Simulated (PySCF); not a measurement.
CH$_{3}$OSi (SMILES O=C[SiH2]) (doublet)

```yaml
atoms:
  - { symbol: O, position_ang: [-1.6445, -1.0250, -0.2034] }
  - { symbol: C, position_ang: [-0.9711, -0.0200, 0.0176] }
  - { symbol: Si, position_ang: [0.8741, 0.0142, -0.0256] }
  - { symbol: H, position_ang: [-1.4830, 0.9340, 0.2602] }
  - { symbol: H, position_ang: [1.5637, 1.2594, 0.2595] }
  - { symbol: H, position_ang: [1.6640, -1.1606, -0.3299] }
```

Geometry: GFN2-xTB.

Computed with PySCF, UKS B3LYP, pcH-1 on C H O Si, non-relativistic, mean-field spin-orbit, GIAO.

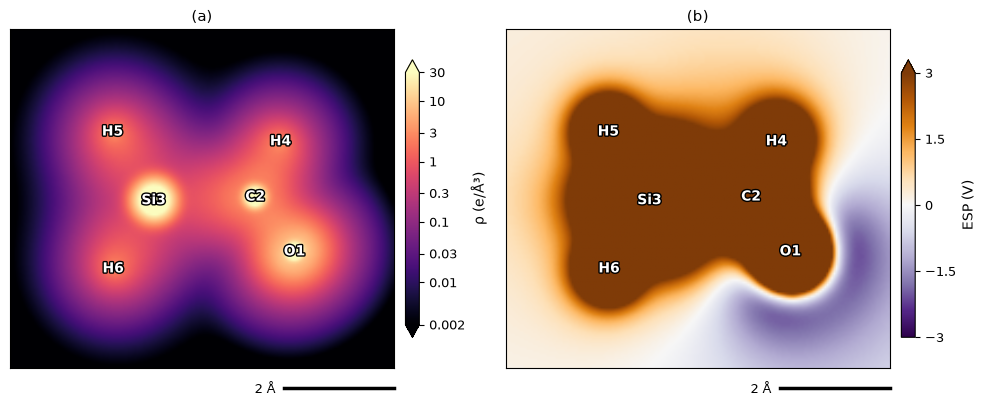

Figure 1. (a) electron density; (b) molecular electrostatic potential on the molecular plane.

Read the bonding off the picture.

The section cuts through O, C, Si and H sites.
C–O (1.23 Å): the density is about 3.1 e/Å³ at the midpoint.
C–Si (1.85 Å): ρ is about 1 e/Å³ halfway.
C–H (1.11 Å): ρ at the midpoint is about 2 e/Å³.
Si–H (1.45 Å): ρ at the midpoint is about 0.84 e/Å³.
In this plane, outside the dense part of the molecule, the potential is most negative (−2.0 V) near O1.

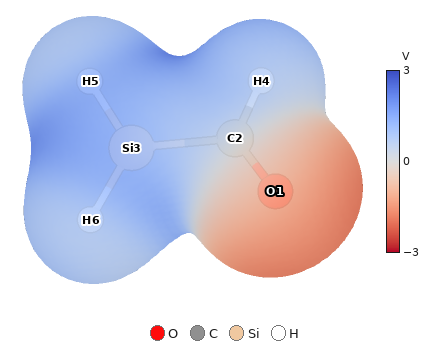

Figure 2. The molecular electrostatic potential painted on the density surface at 0.004 e/bohr³, seen at a tilt; the colour scale runs from red (negative) to blue (positive).

Where is the surface potential most negative and most positive?

The most negative region (about −1.8 V) lies over O1, the most positive (about +2.2 V) over Si3. O1 is a likely acceptor of a hydrogen bond.

Time and hardware: the PySCF run behind this (6 atoms in its input) took 16 s of wall time on one thread of Arm Neoverse V2, with a peak memory of 0.36 GiB. The host was shared, so the time is rough.
